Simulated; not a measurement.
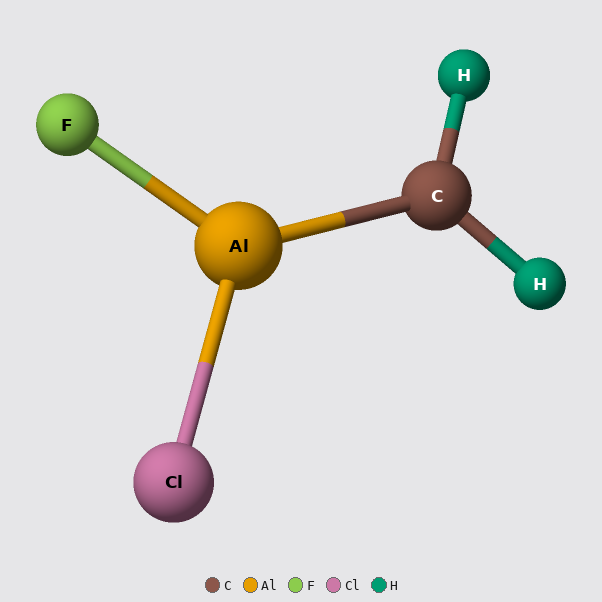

(Drawn from a calculation with the program.)

Ball-and-stick drawing of a structure. Every bond is drawn as one stick, whatever its order.

State: charge −1, singlet.

What is the molecular formula?

CH2AlClF(-), 6 atoms: 1 carbon, 2 hydrogen, 1 aluminium, 1 chlorine and 1 fluorine.

How many sets of symmetry-equivalent atoms are there?

6: 1 C, 1 Al, 1 F, 1 Cl, 1 H, 1 H.

Timing: a run of the PBE0-D4/def2-TZVPD calculation behind this (6 atoms in its input) took 33 s of wall time on 2 threads of Arm Neoverse V2. The host was shared with other jobs. The program was a development build.
